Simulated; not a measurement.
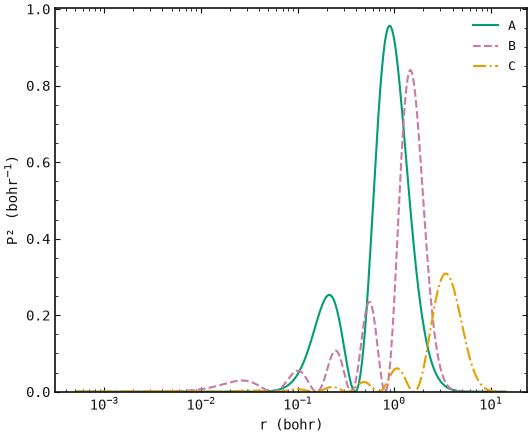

System: the neutral berkelium atom, configuration [Rn] 5f9 7s2 (high spin). Computed with the in-house radial solver: scalar-relativistic Kohn-Sham, exchange-only r2SCAN, spin-polarised, spherical densities, finite nucleus.

```
Z 97
configuration [Rn] 5f9 7s2
relativity scalar-relativistic
functional r2scan,
spin polarised
nucleus finite rms 5.8153 fm
c 137.035999084
```

Launched within a batch that task.json describes:
```bash
python run_ks.py task.json out
```

The plot shows the radial probability densities P² of 7s up, 5f up and 6p up.

Which curve belongs to which orbital?

A is 5f up; B is 6p up; C is 7s up. 5f up: outer maximum at 0.895 bohr, ⟨r⟩ = 1.22 bohr, 1 node, eigenvalue −4.25 eV; 6p up: outer maximum at 1.47 bohr, ⟨r⟩ = 1.67 bohr, 4 nodes, eigenvalue −24.9 eV; 7s up: outer maximum at 3.41 bohr, ⟨r⟩ = 4.10 bohr, 6 nodes, eigenvalue −3.52 eV.

Cost: the run behind this took 0.5 s of wall time on one thread of AMD EPYC 7R43. The host was shared, so the time is rough.
